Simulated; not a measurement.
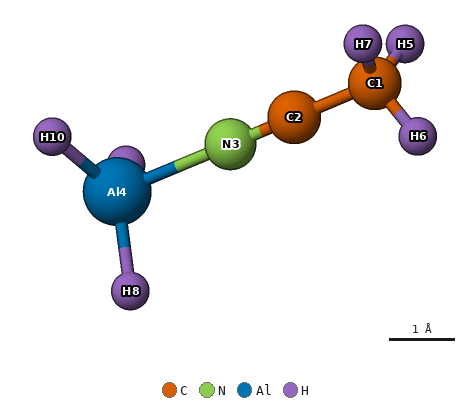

Fig. 1: The input geometry (ball-and-stick view, seen at a tilt; atoms are numbered from 1 in the order of the input). Sticks mark near contacts.

# Run report: C2H6AlN (charge −1), geometry relaxation (part 1 of 2)

System: C2H6AlN, charge −1, multiplicity 2.
Method: B3LYP/def2-SVP, UKS.

The geometry comes from this level: PBE0-D4/def2-TZVP. Figures and captions count atoms from 1; the log counts them from 0 in places.

### Input file
```yaml
crystal:
  periodic: [false, false, false]
  atoms:
    - {symbol: C, position_ang: [-0.999500, 1.544300, -1.216600]}
    - {symbol: C, position_ang: [-0.344500, 0.533500, -0.424400]}
    - {symbol: N, position_ang: [0.175300, -0.267700, 0.204000]}
    - {symbol: Al, position_ang: [1.099600, -1.682300, 1.317900]}
    - {symbol: H, position_ang: [-1.498900, 2.258500, -0.560000]}
    - {symbol: H, position_ang: [-1.738400, 1.077100, -1.869700]}
    - {symbol: H, position_ang: [-0.261100, 2.069000, -1.825000]}
    - {symbol: H, position_ang: [0.538100, -2.991100, 0.588600]}
    - {symbol: H, position_ang: [0.491000, -1.317100, 2.752000]}
    - {symbol: H, position_ang: [2.621300, -1.275300, 1.036200]}
basis:
  gaussian:
    orbitals: def2-SVP
total_charge: -1
magnetization:
  spin_polarized: true
  initial_magnetization: 1
hamiltonian:
  xc: {name: B3LYP}
relax: {}
```

Hardware: 1 thread of Arm Neoverse V1, 24 GiB of memory available, shared host.

Launched with:
```bash
dft run molecule.yaml --threads 1 --pin off --max-ram 3480MiB --events-out events.jsonl --progress --plain --runs-dir runs
```

### What the program printed
```
The last accepted step is kept in runs//last_step.txt (removed where the run ends without a failure and the disk answers)
Functional definition: B3LYP
  name "B3LYP"
  parameter a0 = 0.2
  parameter ax = 0.72
  parameter ac = 0.81
  exchange = (1 - a0 - ax)*slater_x + ax*b88_x + a0*exact_x
  correlation = (1 - ac)*vwn_rpa_c + ac*lyp_c
986 factors; integrals over basis functions are off by at most 2.6e-4 eV
mean field evaluation 1: about -10247.2826 eV, gradient 2.3e1 eV
mean field evaluation 2: about -10237.5591 eV, gradient 4.9e1 eV
mean field evaluation 4: about -10252.4816 eV, gradient 5.3e0 eV
mean field evaluation 8: about -10252.7217 eV, gradient 2.8e-1 eV
mean field evaluation 16: about -10252.7555 eV, gradient 1.8e-2 eV
mean field evaluation 32: about -10252.7561 eV, gradient 1.2e-2 eV
mean field evaluation 64: about -10252.7562 eV, gradient 2.7e-4 eV
mean field evaluation 96: about -10252.6657 eV, gradient 5.0e-1 eV
mean field evaluation 128: about -10252.7555 eV, gradient 1.7e-2 eV
mean field evaluation 160: about -10252.7553 eV, gradient 8.5e-2 eV
mean field -10252.75618916 eV, -376.7818403838 hartree, gradient 6.3e-9 eV, S^2 0.752336; 18 other end points of the search recorded, 0 dependent functions left out
the calculation of the forces begins
reference -10252.75649102 eV, -376.7818514771 hartree; 20, 19 occupied and 70, 71 virtual orbitals, 986 factors
relax step   1: F+E_penalty+E_count = -10252.75618916 eV  Δ(F+E_penalty+E_count) = +0.000e0 eV  max|allowed force component| = 6.827e0 eV/Å  Δτ_max = 0.0000 Å  (830 SCF iters, accepted)
these checks for a lower state are left out or cut short: starts, cluster_reference, orbital_swaps, neighbouring_geometries, increment
986 factors; integrals over basis functions are off by at most 3.5e-4 eV
mean field evaluation 192: about -10253.5275 eV, gradient 1.4e-5 eV
mean field -10253.52746950 eV, -376.8101844136 hartree, gradient 2.6e-7 eV, S^2 0.752787; 1 other end points of the search recorded, 0 dependent functions left out
[... from here on the field's lines of each further geometry are left out, up to the last ...]
relax step   2: F+E_penalty+E_count = -10253.52746950 eV  Δ(F+E_penalty+E_count) = -7.713e-1 eV  max|allowed force component| = 1.000e0 eV/Å  Δτ_max = 0.1957 Å  (90 SCF iters, accepted)
relax step   3: F+E_penalty+E_count = -10253.57114990 eV  Δ(F+E_penalty+E_count) = -4.368e-2 eV  max|allowed force component| = 2.612e-1 eV/Å  Δτ_max = 0.0392 Å  (46 SCF iters, accepted)
relax step   4: F+E_penalty+E_count = -10253.57435497 eV  Δ(F+E_penalty+E_count) = -3.205e-3 eV  max|allowed force component| = 1.089e-1 eV/Å  Δτ_max = 0.0106 Å  (42 SCF iters, accepted)
relax step   5: F+E_penalty+E_count = -10253.59367883 eV  Δ(F+E_penalty+E_count) = -1.932e-2 eV  max|allowed force component| = 6.362e-1 eV/Å  Δτ_max = 0.0664 Å  (47 SCF iters, accepted)
relax step   6: F+E_penalty+E_count = -10253.62576804 eV  Δ(F+E_penalty+E_count) = -3.209e-2 eV  max|allowed force component| = 1.009e0 eV/Å  Δτ_max = 0.0352 Å  (40 SCF iters, accepted)
relax step   7: F+E_penalty+E_count = -10253.68463671 eV  Δ(F+E_penalty+E_count) = -5.887e-2 eV  max|allowed force component| = 1.318e0 eV/Å  Δτ_max = 0.0555 Å  (39 SCF iters, accepted)
relax step   8: F+E_penalty+E_count = -10253.78034742 eV  Δ(F+E_penalty+E_count) = -9.571e-2 eV  max|allowed force component| = 1.562e0 eV/Å  Δτ_max = 0.0720 Å  (38 SCF iters, accepted)
relax step   9: F+E_penalty+E_count = -10253.90734486 eV  Δ(F+E_penalty+E_count) = -1.270e-1 eV  max|allowed force component| = 1.666e0 eV/Å  Δτ_max = 0.0834 Å  (39 SCF iters, accepted)
relax step  10: F+E_penalty+E_count = -10254.05108018 eV  Δ(F+E_penalty+E_count) = -1.437e-1 eV  max|allowed force component| = 1.634e0 eV/Å  Δτ_max = 0.0850 Å  (37 SCF iters, accepted)
relax step  11: F+E_penalty+E_count = -10254.35735540 eV  Δ(F+E_penalty+E_count) = -3.063e-1 eV  max|allowed force component| = 8.336e-1 eV/Å  Δτ_max = 0.1945 Å  (38 SCF iters, accepted)
relax step  12: F+E_penalty+E_count = -10254.45501527 eV  Δ(F+E_penalty+E_count) = -9.766e-2 eV  max|allowed force component| = 1.083e0 eV/Å  Δτ_max = 0.1946 Å  (35 SCF iters, accepted)
relax step  13: F+E_penalty+E_count = -10254.47542376 eV  Δ(F+E_penalty+E_count) = -2.041e-2 eV  max|allowed force component| = 9.297e-1 eV/Å  Δτ_max = 0.0760 Å  (35 SCF iters, accepted)
relax step  14: F+E_penalty+E_count = -10254.50095696 eV  Δ(F+E_penalty+E_count) = -2.553e-2 eV  max|allowed force component| = 2.054e-1 eV/Å  Δτ_max = 0.0529 Å  (35 SCF iters, accepted)
relax step  15: F+E_penalty+E_count = -10254.50275628 eV  Δ(F+E_penalty+E_count) = -1.799e-3 eV  max|allowed force component| = 8.422e-2 eV/Å  Δτ_max = 0.0143 Å  (31 SCF iters, accepted)
relax step  16: F+E_penalty+E_count = -10254.50359015 eV  Δ(F+E_penalty+E_count) = -8.339e-4 eV  max|allowed force component| = 2.329e-2 eV/Å  Δτ_max = 0.0352 Å  (35 SCF iters, accepted)
relax step  17: F+E_penalty+E_count = -10254.50471902 eV  Δ(F+E_penalty+E_count) = -1.129e-3 eV  max|allowed force component| = 9.601e-2 eV/Å  Δτ_max = 0.0807 Å  (34 SCF iters, accepted)
relax step  18: F+E_penalty+E_count = -10254.49631406 eV  Δ(F+E_penalty+E_count) = +8.405e-3 eV  max|allowed force component| = 4.128e-1 eV/Å  Δτ_max = 0.1680 Å  (35 SCF iters, rejected (line search))
relax step  19: F+E_penalty+E_count = -10254.50446091 eV  Δ(F+E_penalty+E_count) = +2.581e-4 eV  max|allowed force component| = 3.417e-1 eV/Å  Δτ_max = 0.0840 Å  (33 SCF iters, rejected (line search))
relax step  20: F+E_penalty+E_count = -10254.50628988 eV  Δ(F+E_penalty+E_count) = -1.571e-3 eV  max|allowed force component| = 4.655e-2 eV/Å  Δτ_max = 0.0420 Å  (35 SCF iters, accepted)
relax step  21: F+E_penalty+E_count = -10254.50848354 eV  Δ(F+E_penalty+E_count) = -2.194e-3 eV  max|allowed force component| = 2.139e-1 eV/Å  Δτ_max = 0.0992 Å  (33 SCF iters, accepted)
relax step  22: F+E_penalty+E_count = -10254.50906746 eV  Δ(F+E_penalty+E_count) = -5.839e-4 eV  max|allowed force component| = 2.396e-1 eV/Å  Δτ_max = 0.0623 Å  (35 SCF iters, accepted)
relax step  23: F+E_penalty+E_count = -10254.51086927 eV  Δ(F+E_penalty+E_count) = -1.802e-3 eV  max|allowed force component| = 2.036e-1 eV/Å  Δτ_max = 0.0731 Å  (35 SCF iters, accepted)
relax step  24: F+E_penalty+E_count = -10254.50172559 eV  Δ(F+E_penalty+E_count) = +9.144e-3 eV  max|allowed force component| = 3.816e-1 eV/Å  Δτ_max = 0.0464 Å  (37 SCF iters, rejected (line search))
relax step  25: F+E_penalty+E_count = -10254.51349702 eV  Δ(F+E_penalty+E_count) = -2.628e-3 eV  max|allowed force component| = 7.184e-2 eV/Å  Δτ_max = 0.0224 Å  (36 SCF iters, accepted)
relax step  26: F+E_penalty+E_count = -10254.51420064 eV  Δ(F+E_penalty+E_count) = -7.036e-4 eV  max|allowed force component| = 6.114e-2 eV/Å  Δτ_max = 0.0398 Å  (34 SCF iters, accepted)
relax step  27: F+E_penalty+E_count = -10254.51534405 eV  Δ(F+E_penalty+E_count) = -1.143e-3 eV  max|allowed force component| = 7.132e-2 eV/Å  Δτ_max = 0.0474 Å  (34 SCF iters, accepted)
relax step  28: F+E_penalty+E_count = -10254.51601323 eV  Δ(F+E_penalty+E_count) = -6.692e-4 eV  max|allowed force component| = 9.794e-2 eV/Å  Δτ_max = 0.0762 Å  (35 SCF iters, accepted)
relax step  29: F+E_penalty+E_count = -10254.51661227 eV  Δ(F+E_penalty+E_count) = -5.990e-4 eV  max|allowed force component| = 5.462e-2 eV/Å  Δτ_max = 0.0079 Å  (30 SCF iters, accepted)
relax step  30: F+E_penalty+E_count = -10254.51713890 eV  Δ(F+E_penalty+E_count) = -5.266e-4 eV  max|allowed force component| = 2.139e-2 eV/Å  Δτ_max = 0.0288 Å  (34 SCF iters, accepted)
relax step  31: F+E_penalty+E_count = -10254.51756868 eV  Δ(F+E_penalty+E_count) = -4.298e-4 eV  max|allowed force component| = 2.777e-2 eV/Å  Δτ_max = 0.0542 Å  (35 SCF iters, accepted)
relax step  32: F+E_penalty+E_count = -10254.51762428 eV  Δ(F+E_penalty+E_count) = -5.560e-5 eV  max|allowed force component| = 5.914e-2 eV/Å  Δτ_max = 0.0610 Å  (35 SCF iters, accepted)
relax step  33: F+E_penalty+E_count = -10254.51783659 eV  Δ(F+E_penalty+E_count) = -2.123e-4 eV  max|allowed force component| = 2.495e-2 eV/Å  Δτ_max = 0.0108 Å  (29 SCF iters, accepted)
relax step  34: F+E_penalty+E_count = -10254.51791815 eV  Δ(F+E_penalty+E_count) = -8.156e-5 eV  max|allowed force component| = 1.243e-2 eV/Å  Δτ_max = 0.0056 Å  (29 SCF iters, accepted)
relax step  35: F+E_penalty+E_count = -10254.51806287 eV  Δ(F+E_penalty+E_count) = -1.447e-4 eV  max|allowed force component| = 5.957e-2 eV/Å  Δτ_max = 0.0148 Å  (35 SCF iters, accepted)
relax step  36: F+E_penalty+E_count = -10254.51815139 eV  Δ(F+E_penalty+E_count) = -8.852e-5 eV  max|allowed force component| = 3.663e-2 eV/Å  Δτ_max = 0.0133 Å  (28 SCF iters, accepted)
relax step  37: F+E_penalty+E_count = -10254.51818504 eV  Δ(F+E_penalty+E_count) = -3.365e-5 eV  max|allowed force component| = 1.400e-2 eV/Å  Δτ_max = 0.0200 Å  (29 SCF iters, accepted)
the calculation of the forces begins
reference -10254.51849433 eV, -376.8466039043 hartree; 20, 19 occupied and 70, 71 virtual orbitals, 986 factors
relax step  38: F+E_penalty+E_count = -10254.51821143 eV  Δ(F+E_penalty+E_count) = -2.640e-5 eV  max|allowed force component| = 7.720e-3 eV/Å  Δτ_max = 0.0036 Å  (24 SCF iters, accepted)
986 factors; integrals over basis functions are off by at most 9.5e-4 eV
mean field evaluation 480: about -10254.5182 eV, gradient 1.1e-4 eV
```

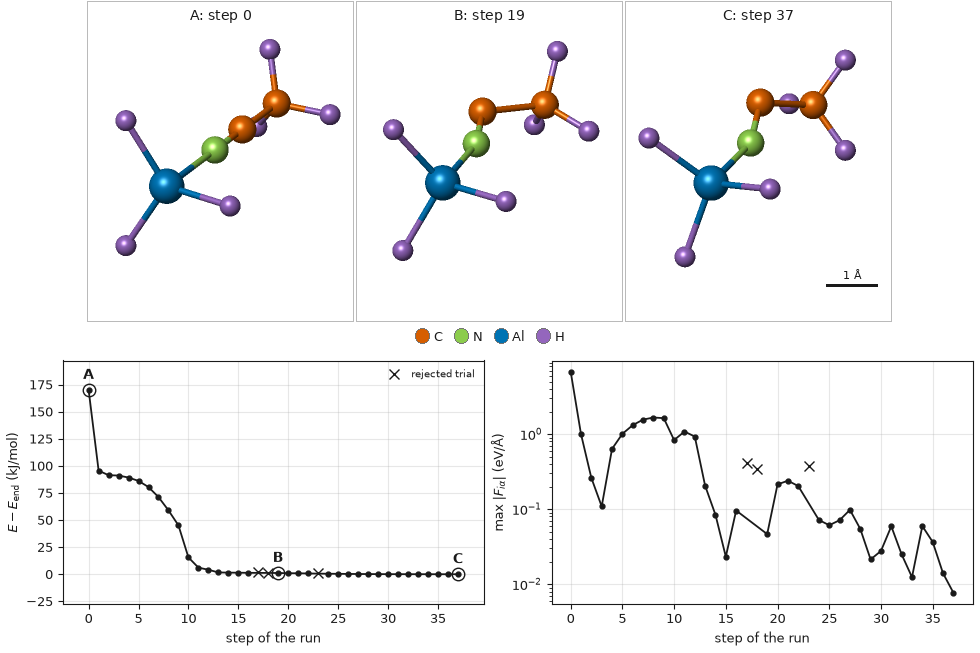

Fig. 2: Frames of the relaxation (ball-and-stick view, seen at a tilt) above the curves, on which the letters mark them (the first geometry is step 0 here and step 1 in the log).

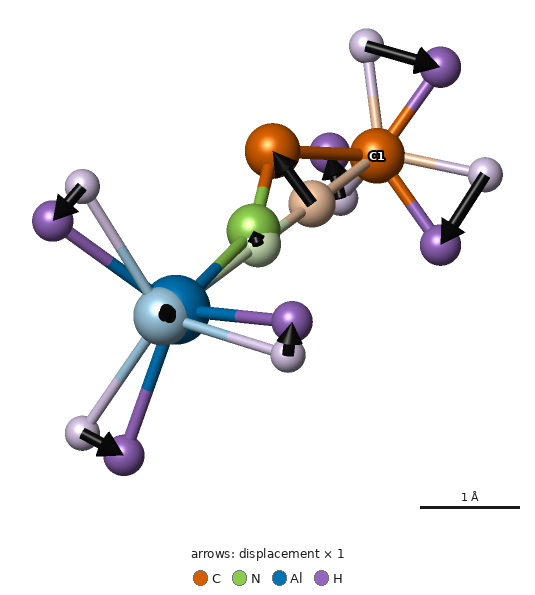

Fig. 3: Start (faint) and end (solid) with the displacements as black arrows, at true length (ball-and-stick view, seen at a tilt). The two geometries are laid on each other by the best rigid fit. The energy falls by 170.0 kJ/mol in 37 geometry steps. The largest force component goes from 6.8 to 0.0077 eV/Å. The line search rejected the trial steps at points 17, 18, 23 (counted from 0) and went back. H7 moves most after the best rigid fit: 0.84 Å. Largest moves by element: H 0.84 Å, C 0.67 Å, Al 0.21 Å, N 0.16 Å. Among the contacts that change: N3–Al4 2.024 → 1.897 Å, C1–C2 1.442 → 1.525 Å, C2–N3 1.143 → 1.223 Å, Al4–H9 1.600 → 1.638 Å. Among the angles that change: C1–C2–N3 180.0° → 128.0°, C2–N3–Al4 179.8° → 159.4°, N3–Al4–H9 99.2° → 111.3°. (Atoms are counted from 1 in the order of the input.)

Time and hardware: the run behind this (10 atoms in its input) took 5 min on one thread of Arm Neoverse V1. The machine was shared, and the program was a development build.
